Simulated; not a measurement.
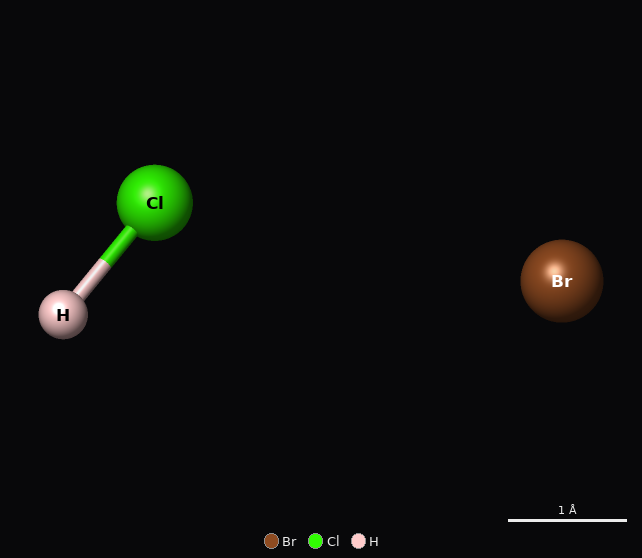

The picture shows the input geometry.

The calculation was set up as follows.

```yaml
crystal:
  periodic: [false, false, false]
  atoms:
    - {symbol: Br, position_ang: [0.000000, 0.000000, -2.563500]}
    - {symbol: Cl, position_ang: [0.303900, 0.424300, 0.914000]}
    - {symbol: H, position_ang: [-0.303900, -0.424300, 1.649500]}
basis:
  gaussian: {orbitals: def2-SVPD}
total_charge: -1
hamiltonian: {xc: pbe, dispersion: d4}
relax: {f_tol: 0.03, max_steps: 250}
```

Command:

```sh
dft run in.yaml --threads 2 --pin off --events-out ev --progress --plain --max-ram 5222MiB
```

Result (its end):

```
779 factors; their error is unknown
mean field -82559.89606876 eV, -3034.0202194196 hartree, gradient 1.7e-5 eV, S^2 0.000000; 1 other end points of the search recorded, 0 dependent functions left out
the calculation of the forces begins
reference -82559.89610522 eV, -3034.0202207595 hartree; 27, 27 occupied and 49, 49 virtual orbitals, 779 factors
Total energy: -82559.93479026 eV, -3034.0216424085 hartree
Atom 0 at     0.101040     0.141070    -2.651993 Å, force     0.001036     0.001446     0.003253 eV/Å
Atom 1 at    -0.022029    -0.030756     0.669740 Å, force    -0.003862    -0.005392    -0.005581 eV/Å
Atom 2 at    -0.079011    -0.110314     1.982254 Å, force     0.002826     0.003945     0.002328 eV/Å
Dipole moment:    -0.038364    -0.053563     0.990064 e Å
```

Run time: the run behind this (3 atoms in its input) took 5.5 s (wall time) on 2 threads (processor not recorded). The program was a development build.
